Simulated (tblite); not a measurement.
## Geometry relaxation of C$_{5}$H$_{11}$O$_{2}$P (part 1 of 4)

C$_{5}$H$_{11}$O$_{2}$P, SMILES CO[C@@H]1CCC[P@H]1=O, computed with GFN2-xTB geometry optimisation, gas phase (tblite 0.8.0).

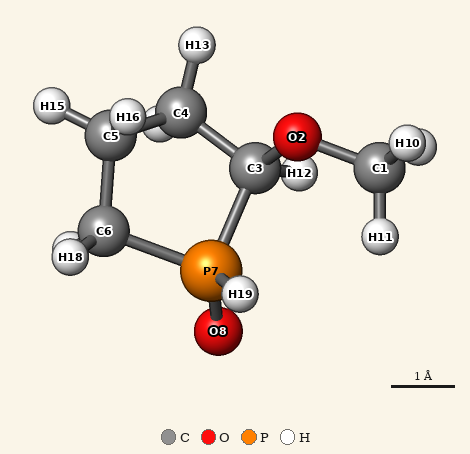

Figure 1. The input geometry (ball-and-stick view, seen at a tilt; atoms are numbered from 1 in the order of the input). Bond lengths as drawn: C–C 1.52 to 1.53 Å, C–H 1.09 to 1.11 Å, C–O 1.41 to 1.43 Å, C–P 1.83 to 1.85 Å, H–P 1.42 Å and O–P 1.50 Å.

### Input
```
{"job": {"kind": "relax", "xc": "GFN2-xTB", "basis": "xTB"}, "charge": 0, "multiplicity": 1}
C     -2.559600     0.432800     0.870800
O     -1.321400    -0.210200     1.051700
C     -0.579800    -0.347100    -0.162300
C      0.484400    -1.415700    -0.005300
C      1.636300    -0.781500     0.784000
C      1.938900     0.526200     0.049400
P      0.316800     1.248200    -0.399000
O      0.334400     1.620100    -1.855600
H     -3.208600    -0.167400     0.224100
H     -3.057000     0.535400     1.850800
H     -2.431800     1.431700     0.444100
H     -1.261800    -0.576900    -0.999900
H      0.096200    -2.297300     0.546300
H      0.849900    -1.741600    -0.984500
H      2.512200    -1.422700     0.814800
H      1.323000    -0.569400     1.818400
H      2.506300     0.334900    -0.864500
H      2.513500     1.215200     0.674300
H     -0.101700     2.194600     0.570900
```

The first line tells a small driver script what to run in tblite; the rest is the geometry in Å.

Launch command:
```bash
OMP_NUM_THREADS=1 python <driver script> task.json out
```

### The program's output
```
step      E/eV     max force
  0    -734.88776    3.069
  1    -734.99522    2.125
  2    -735.05913    0.822
  3    -735.11344    0.691
  4    -735.14289    0.647
  5    -735.15477    0.259
  6    -735.15983    0.167
  7    -735.16303    0.205
  8    -735.16595    0.175
  9    -735.16820    0.109
 10    -735.17008    0.090
 11    -735.17150    0.120
 12    -735.17266    0.112
 13    -735.17371    0.071
 14    -735.17469    0.077
 15    -735.17554    0.074
 16    -735.17628    0.062
 17    -735.17694    0.062
 18    -735.17756    0.056
 19    -735.17813    0.061
 20    -735.17868    0.055
 21    -735.17923    0.068
 22    -735.17980    0.058
 23    -735.18041    0.062
 24    -735.18106    0.058
 25    -735.18170    0.065
 26    -735.18235    0.064
 27    -735.18305    0.056
 28    -735.18392    0.062
 29    -735.18503    0.079
 30    -735.18622    0.086
 31    -735.18724    0.077
 32    -735.18797    0.053
 33    -735.18843    0.051
 34    -735.18871    0.035
 35    -735.18891    0.028
 36    -735.18907    0.032
 37    -735.18924    0.032
 38    -735.18941    0.035
 39    -735.18956    0.032
 40    -735.18967    0.023
 41    -735.18981    0.030
 42    -735.19001    0.042
 43    -735.19028    0.045
 44    -735.19056    0.045
 45    -735.19079    0.037
 46    -735.19103    0.043
 47    -735.19138    0.060
 48    -735.19188    0.070
 49    -735.19248    0.067
 50    -735.19307    0.052
 51    -735.19361    0.055
 52    -735.19416    0.070
 53    -735.19468    0.071
 54    -735.19507    0.045
 55    -735.19535    0.043
 56    -735.19564    0.051
 57    -735.19601    0.058
 58    -735.19641    0.112
 59    -735.19677    0.047
 60    -735.19710    0.042
 61    -735.19752    0.046
 62    -735.19783    0.044
 63    -735.19822    0.036
 64    -735.19843    0.026
 65    -735.19859    0.026
 66    -735.19874    0.025
 67    -735.19891    0.027
 68    -735.19906    0.026
 69    -735.19917    0.026
 70    -735.19925    0.026
 71    -735.19933    0.024
 72    -735.19940    0.019
 73    -735.19945    0.019
 74    -735.19950    0.018
 75    -735.19955    0.017
 76    -735.19959    0.014
 77    -735.19963    0.014
 78    -735.19966    0.015
 79    -735.19968    0.013
 80    -735.19972    0.014
 81    -735.19975    0.017
 82    -735.19978    0.014
 83    -735.19979    0.010
 84    -735.19981    0.011
 85    -735.19983    0.015
 86    -735.19985    0.018
 87    -735.19987    0.014
 88    -735.19989    0.009
```

### Trajectory as extended XYZ (Å, eV, eV/Å), 43 of the 89 frames kept, from step=0 to step=88
```
19
Properties=species:S:1:pos:R:3:forces:R:3 step=0 energy=-734.88776
C    -2.5596    0.4328    0.8708   -0.1000  -0.1250   0.3330
O    -1.3214   -0.2102    1.0517   -0.2230  -0.3870   0.1150
C    -0.5798   -0.3471   -0.1623   -0.9750   0.1870   0.6930
C     0.4844   -1.4157   -0.0053    0.2680  -0.4820   0.6320
C     1.6363   -0.7815    0.7840   -0.2130   0.3580  -0.0350
C     1.9389    0.5262    0.0494    0.4500   0.2360   0.9590
P     0.3168    1.2482   -0.3990    0.6790  -0.3800  -2.9690
O     0.3344    1.6201   -1.8556   -0.3710   0.3300   1.8670
H    -3.2086   -0.1674    0.2241   -0.0280   0.0730  -0.1090
H    -3.0570    0.5354    1.8508    0.4020  -0.1260  -0.2820
H    -2.4318    1.4317    0.4441    0.0180   0.0920  -0.1790
H    -1.2618   -0.5769   -0.9999    0.1200   0.1270   0.0770
H     0.0962   -2.2973    0.5463    0.0190   0.4700  -0.3750
H     0.8499   -1.7416   -0.9845   -0.1350   0.1120   0.0910
H     2.5122   -1.4227    0.8148    0.0710  -0.1150  -0.0060
H     1.3230   -0.5694    1.8184   -0.0260  -0.1080  -0.3540
H     2.5063    0.3349   -0.8645   -0.2310   0.1510  -0.0640
H     2.5135    1.2152    0.6743    0.1200  -0.0450  -0.0440
H    -0.1017    2.1946    0.5709    0.1550  -0.3670  -0.3500
19
Properties=species:S:1:pos:R:3:forces:R:3 step=2 energy=-735.05913
C    -2.5614    0.4304    0.8768    0.0010   0.0230  -0.1410
O    -1.3288   -0.2207    1.0558   -0.2860  -0.2510   0.2130
C    -0.6010   -0.3436   -0.1446   -0.0110  -0.1780   0.2390
C     0.4894   -1.4226    0.0084   -0.0780   0.3320  -0.0030
C     1.6334   -0.7740    0.7837    0.1750  -0.0640   0.0440
C     1.9491    0.5310    0.0688    0.1600  -0.0480  -0.0270
P     0.3335    1.2282   -0.4381    0.1250  -0.2720  -0.0700
O     0.3245    1.6397   -1.8410   -0.2060   0.6000  -0.2320
H    -3.2094   -0.1651    0.2213   -0.0280   0.0820  -0.0540
H    -3.0467    0.5320    1.8454    0.1550  -0.0660   0.0910
H    -2.4313    1.4327    0.4398    0.0270  -0.0980  -0.0510
H    -1.2596   -0.5740   -0.9979   -0.0200   0.0490   0.0790
H     0.0957   -2.2872    0.5380   -0.0940  -0.0240  -0.0040
H     0.8457   -1.7381   -0.9811   -0.1450   0.1360   0.1550
H     2.5127   -1.4247    0.8147   -0.0840   0.0290   0.0070
H     1.3216   -0.5721    1.8098   -0.0910  -0.0330  -0.0470
H     2.4998    0.3393   -0.8642   -0.1460   0.1240   0.1400
H     2.5189    1.2162    0.6755    0.2860   0.2060   0.2160
H    -0.0959    2.1817    0.5573    0.2630  -0.5470  -0.5550
19
Properties=species:S:1:pos:R:3:forces:R:3 step=4 energy=-735.14289
C    -2.5637    0.4298    0.8733   -0.0670  -0.0340   0.0020
O    -1.3493   -0.2424    1.0695   -0.0050  -0.0850  -0.0740
C    -0.6124   -0.3514   -0.1224    0.1900  -0.0490  -0.1450
C     0.4868   -1.4100    0.0177   -0.0720  -0.0260  -0.0050
C     1.6403   -0.7723    0.7859   -0.0120  -0.0130   0.0400
C     1.9646    0.5335    0.0804   -0.0210   0.0870  -0.0580
P     0.3480    1.2026   -0.4589   -0.1720   0.4140  -0.4670
O     0.3064    1.6879   -1.8506   -0.0470  -0.0450   0.4830
H    -3.2125   -0.1587    0.2156   -0.1000   0.0440  -0.0610
H    -3.0318    0.5263    1.8479   -0.0320   0.0160   0.1110
H    -2.4284    1.4277    0.4339    0.0970  -0.0520  -0.0200
H    -1.2598   -0.5697   -0.9904   -0.0480  -0.0280   0.1500
H     0.0904   -2.2821    0.5330   -0.0220  -0.0590   0.0910
H     0.8341   -1.7267   -0.9705   -0.0910   0.1410  -0.0010
H     2.5096   -1.4259    0.8153    0.0500  -0.0870   0.0280
H     1.3152   -0.5754    1.8035   -0.0450   0.0220   0.1450
H     2.4899    0.3488   -0.8575    0.1780   0.0140  -0.0450
H     2.5383    1.2281    0.6881    0.0670   0.0250   0.0300
H    -0.0754    2.1391    0.5144    0.1520  -0.2830  -0.2030
19
Properties=species:S:1:pos:R:3:forces:R:3 step=6 energy=-735.15983
C    -2.5669    0.4276    0.8732   -0.0110  -0.0430   0.0230
O    -1.3545   -0.2519    1.0685    0.0420   0.0000  -0.1160
C    -0.6090   -0.3535   -0.1218    0.0210   0.0470  -0.0680
C     0.4842   -1.4087    0.0212    0.0300  -0.0580   0.0340
C     1.6412   -0.7714    0.7884   -0.0220   0.0300   0.0300
C     1.9671    0.5385    0.0807   -0.0290   0.0190  -0.0660
P     0.3471    1.2046   -0.4706    0.0280  -0.0480   0.0090
O     0.2987    1.7044   -1.8470   -0.0490   0.0710  -0.0630
H    -3.2184   -0.1548    0.2114   -0.0930   0.0420  -0.0160
H    -3.0289    0.5255    1.8528   -0.0310   0.0150   0.0200
H    -2.4230    1.4238    0.4315    0.0820  -0.0520   0.0130
H    -1.2624   -0.5705   -0.9821   -0.0580  -0.0660   0.0410
H     0.0881   -2.2828    0.5356    0.0010  -0.0270   0.0700
H     0.8269   -1.7173   -0.9683   -0.0350   0.0740  -0.0580
H     2.5104   -1.4297    0.8168   -0.0190  -0.0130   0.0310
H     1.3118   -0.5753    1.8076    0.0100   0.0200   0.0630
H     2.4958    0.3522   -0.8572    0.1670   0.0080   0.0100
H     2.5460    1.2317    0.6921   -0.0360  -0.0410  -0.0500
H    -0.0639    2.1170    0.4953    0.0040   0.0220   0.0930
19
Properties=species:S:1:pos:R:3:forces:R:3 step=8 energy=-735.16595
C    -2.5687    0.4242    0.8741    0.0150  -0.0030  -0.0180
O    -1.3534   -0.2545    1.0609   -0.0210   0.0020   0.0300
C    -0.6056   -0.3522   -0.1272   -0.0770  -0.0430   0.0250
C     0.4847   -1.4114    0.0237    0.0040   0.0310   0.0020
C     1.6403   -0.7696    0.7912    0.0000   0.0150  -0.0070
C     1.9663    0.5404    0.0755    0.0590  -0.0850  -0.0160
P     0.3473    1.2055   -0.4756    0.0480  -0.0770   0.0700
O     0.2932    1.7129   -1.8475   -0.0450   0.0910  -0.1430
H    -3.2267   -0.1506    0.2093   -0.0430   0.0390   0.0300
H    -3.0304    0.5263    1.8558    0.0250  -0.0140  -0.0480
H    -2.4155    1.4189    0.4319    0.0360  -0.0270   0.0190
H    -1.2674   -0.5756   -0.9770   -0.0300  -0.0620  -0.0590
H     0.0875   -2.2852    0.5416    0.0220   0.0270   0.0040
H     0.8224   -1.7094   -0.9715    0.0020   0.0100  -0.0030
H     2.5091   -1.4316    0.8197   -0.0510   0.0440   0.0330
H     1.3116   -0.5737    1.8135    0.0310   0.0240  -0.0380
H     2.5098    0.3535   -0.8562    0.0860  -0.0030   0.0490
H     2.5456    1.2302    0.6899   -0.0510  -0.0080  -0.0390
H    -0.0599    2.1113    0.4962   -0.0090   0.0370   0.1100
19
Properties=species:S:1:pos:R:3:forces:R:3 step=10 energy=-735.17008
C    -2.5694    0.4215    0.8737    0.0120   0.0270  -0.0220
O    -1.3543   -0.2572    1.0572   -0.0460  -0.0300   0.0710
C    -0.6075   -0.3543   -0.1301   -0.0590  -0.0490   0.0260
C     0.4848   -1.4116    0.0256   -0.0350   0.0500  -0.0300
C     1.6393   -0.7675    0.7927   -0.0070  -0.0120  -0.0360
C     1.9693    0.5370    0.0707    0.0290  -0.0370  -0.0080
P     0.3493    1.2043   -0.4805   -0.0350   0.0360  -0.0340
O     0.2860    1.7239   -1.8511   -0.0130  -0.0050   0.0650
H    -3.2360   -0.1448    0.2095    0.0020   0.0130   0.0330
H    -3.0298    0.5259    1.8554    0.0310  -0.0150  -0.0320
H    -2.4072    1.4137    0.4332    0.0030   0.0330  -0.0020
H    -1.2730   -0.5837   -0.9765    0.0120  -0.0420  -0.0610
H     0.0887   -2.2851    0.5464    0.0330   0.0390  -0.0350
H     0.8188   -1.7023   -0.9737    0.0250  -0.0310   0.0400
H     2.5054   -1.4308    0.8242   -0.0100   0.0150   0.0270
H     1.3131   -0.5705    1.8158    0.0130   0.0450  -0.0590
H     2.5268    0.3541   -0.8528    0.0470  -0.0400   0.0190
H     2.5423    1.2290    0.6861   -0.0330   0.0360   0.0050
H    -0.0564    2.1075    0.5027    0.0310  -0.0340   0.0310
19
Properties=species:S:1:pos:R:3:forces:R:3 step=13 energy=-735.17371
C    -2.5689    0.4225    0.8720   -0.0100   0.0230   0.0170
O    -1.3599   -0.2638    1.0589   -0.0100  -0.0300  -0.0640
C    -0.6153   -0.3592   -0.1302    0.0290   0.0220  -0.0270
C     0.4821   -1.4077    0.0246    0.0220  -0.0260  -0.0010
C     1.6377   -0.7659    0.7899    0.0100   0.0210  -0.0060
C     1.9733    0.5330    0.0649   -0.0340   0.0580  -0.0240
P     0.3476    1.2029   -0.4838   -0.0200  -0.0320   0.0310
O     0.2778    1.7341   -1.8493   -0.0160  -0.0160   0.0590
H    -3.2435   -0.1385    0.2126    0.0170   0.0000  -0.0110
H    -3.0264    0.5249    1.8529   -0.0150   0.0290   0.0410
H    -2.3997    1.4139    0.4336   -0.0020   0.0350  -0.0090
H    -1.2759   -0.5952   -0.9815    0.0240  -0.0030   0.0200
H     0.0932   -2.2813    0.5465   -0.0040  -0.0230  -0.0070
H     0.8190   -1.7002   -0.9718    0.0220  -0.0310  -0.0090
H     2.5016   -1.4297    0.8308    0.0110  -0.0260  -0.0050
H     1.3149   -0.5617    1.8112   -0.0330   0.0500  -0.0120
H     2.5467    0.3493   -0.8480    0.0000  -0.0320  -0.0070
H     2.5352    1.2322    0.6835   -0.0300   0.0230   0.0080
H    -0.0491    2.0997    0.5116    0.0390  -0.0430   0.0060
19
Properties=species:S:1:pos:R:3:forces:R:3 step=15 energy=-735.17554
C    -2.5693    0.4253    0.8720   -0.0090   0.0050   0.0100
O    -1.3644   -0.2697    1.0559    0.0040   0.0000  -0.0520
C    -0.6177   -0.3612   -0.1320    0.0380  -0.0140  -0.0170
C     0.4820   -1.4069    0.0234    0.0490  -0.0440   0.0130
C     1.6376   -0.7637    0.7875    0.0140   0.0200   0.0220
C     1.9733    0.5345    0.0599    0.0080  -0.0060   0.0070
P     0.3446    1.2002   -0.4825    0.0390  -0.0490   0.0400
O     0.2722    1.7379   -1.8436   -0.0390   0.0190  -0.0370
H    -3.2457   -0.1349    0.2139    0.0050   0.0230  -0.0190
H    -3.0254    0.5265    1.8543   -0.0040   0.0400   0.0230
H    -2.3961    1.4173    0.4332   -0.0050  -0.0070   0.0120
H    -1.2752   -0.6020   -0.9838    0.0100   0.0150   0.0050
H     0.0956   -2.2808    0.5455   -0.0160  -0.0370   0.0100
H     0.8214   -1.7023   -0.9710    0.0130  -0.0190  -0.0280
H     2.5002   -1.4306    0.8342   -0.0130   0.0100  -0.0130
H     1.3134   -0.5524    1.8068   -0.0370   0.0290  -0.0010
H     2.5572    0.3436   -0.8458   -0.0450   0.0160  -0.0030
H     2.5284    1.2363    0.6827   -0.0250   0.0120  -0.0150
H    -0.0420    2.0920    0.5176    0.0120  -0.0120   0.0420
19
Properties=species:S:1:pos:R:3:forces:R:3 step=17 energy=-735.17694
C    -2.5701    0.4279    0.8726    0.0120  -0.0100  -0.0120
O    -1.3674   -0.2744    1.0505    0.0130   0.0100   0.0260
C    -0.6166   -0.3640   -0.1348    0.0090  -0.0420   0.0060
C     0.4848   -1.4092    0.0230    0.0060  -0.0210   0.0000
C     1.6383   -0.7611    0.7871   -0.0110  -0.0180   0.0180
C     1.9737    0.5352    0.0565    0.0230  -0.0440   0.0250
P     0.3442    1.1966   -0.4808    0.0210   0.0170  -0.0220
O     0.2652    1.7411   -1.8393   -0.0350   0.0110  -0.0210
H    -3.2473   -0.1305    0.2136   -0.0160   0.0360  -0.0100
H    -3.0247    0.5306    1.8568    0.0250   0.0220  -0.0220
H    -2.3937    1.4197    0.4338   -0.0030  -0.0160   0.0200
H    -1.2737   -0.6061   -0.9854    0.0100   0.0160  -0.0330
H     0.0967   -2.2829    0.5454    0.0050  -0.0190   0.0060
H     0.8244   -1.7053   -0.9720    0.0120  -0.0130   0.0000
H     2.4985   -1.4308    0.8361   -0.0030   0.0310   0.0090
H     1.3094   -0.5431    1.8035   -0.0250   0.0030   0.0050
H     2.5623    0.3404   -0.8447   -0.0460   0.0380  -0.0180
H     2.5216    1.2406    0.6812    0.0020   0.0130  -0.0180
H    -0.0353    2.0847    0.5252    0.0010  -0.0150   0.0430
```
